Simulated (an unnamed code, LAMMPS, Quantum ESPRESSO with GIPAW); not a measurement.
# Si7Y4Al4O26: 27Al MQMAS, from peak positions to sites

The model is an yttrium aluminosilicate glass of 41 atoms, Si7Y4Al4O26, relaxed by DFT; shifts by GIPAW (PBE, against aqueous Al3+), field gradients by PAW. The triple-quantum MAS spectrum is simulated at 16.4 T (182.1 MHz, spin 5/2), sheared, with both axes in ppm so that δ_F1 = δ_iso − (10/17) δ_QIS and the centre of gravity δ_F2 = δ_iso + δ_QIS.

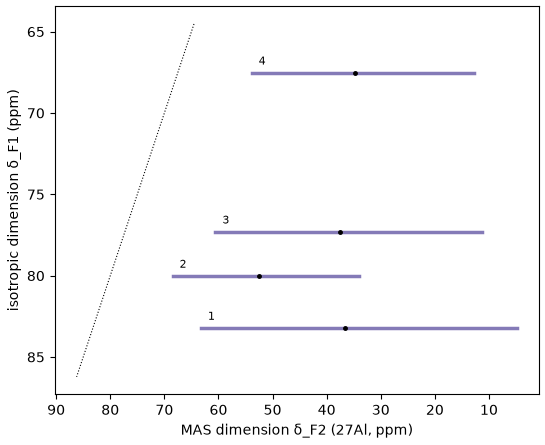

Each bar is the ridge of one atom, or of like atoms, drawn over its width; the dot is its centre of gravity, and the dotted line is δ_F1 = δ_F2.

| ridge | atoms | δ_F1 (ppm) | δ_F2 (ppm) |
| --- | --- | --- | --- |
| 1 | 1 | 83.22 | 36.56 |
| 2 | 1 | 80.02 | 52.49 |
| 3 | 1 | 77.31 | 37.61 |
| 4 | 1 | 67.53 | 34.73 |

Q: What are the isotropic shift and the quadrupolar product behind each ridge?

δ_iso = (17 δ_F1 + 10 δ_F2) / 27 and δ_QIS = (17/27)(δ_F2 − δ_F1) = −6000 (P_Q/ν0)² ppm, with P_Q = |C_Q| (1 + η²/3)^½.

| ridge | δ_iso (ppm) | P_Q (MHz) | surroundings in the model | mean bond (Å) | bridge angle (°) |
| --- | --- | --- | --- | --- | --- |
| 1 | 65.9 | 12.74 | Al[4] | 1.781 | 144 |
| 2 | 69.8 | 9.79 | Al[4] | 1.784 | 135 |
| 3 | 62.6 | 11.75 | Al[4] | 1.773 | 131 |
| 4 | 55.4 | 10.68 | Al[4] | 1.794 | 140 |

The last columns come from the model and can't be read from the spectrum alone. Sites with P_Q over about 8 MHz are hard to excite and would be weak in a measured spectrum. The shares of structural units belong to this one small cell, cooled at 100 K/ps, and are not those of a real glass; strain and the lack of motion tend to raise C_Q of tetrahedral and modifier sites. The swapped cations sit on sites inherited from the quenched model, so the network has not adjusted to them beyond a local relaxation. Non-bridging oxygen on aluminium is rare in real glasses unless modifiers are in large excess, and a fast quench makes more of it. In tests on four oxide crystals this set-up gave field gradients 4 to 9 % above those of a second PAW code at oxygen, and 6 % below at Al in corundum. The response used a single k-point, (¼, ¼, ¼). In tests on three oxide cells of about 25 atoms that left errors of 1 to 3.5 ppm on Si and Al, under 1 ppm on B, Li and H and 5 to 12 ppm on O (r.m.s., against a shifted 2×2×2 mesh); other nuclei were not tested. Spans missed by up to 10 ppm on Si and Al and by tens of ppm on O, so none are given for anions. The reference line of 27Al has a scatter of 4.0 ppm.

Wall times in the study that this comes from, which may hold more runs than are used here (PBE, Y4Al4Si7O26, 41 atoms), on shared hosts:

| program | run | k-mesh | cutoff | hardware | wall time |
| --- | --- | --- | --- | --- | --- |
| unnamed code | SCF and fields at the nuclei | 2×2×2 | 420 eV | 4 threads of Arm Neoverse V1 | 30 s |

Each time is that of one step. Some steps read the files of earlier runs, which need not all be listed here.

[Hosts, paths, dates, database ids (printed as entryN), source tags and the programs' standing remarks are cut or masked in the printed files.]

[Where a shifted k mesh is named, it is that of the shielding runs; field gradients and relaxations by the unnamed code can have run on the unshifted mesh.]

[This study's Quantum ESPRESSO runs used a patched development version (8.0dev).]
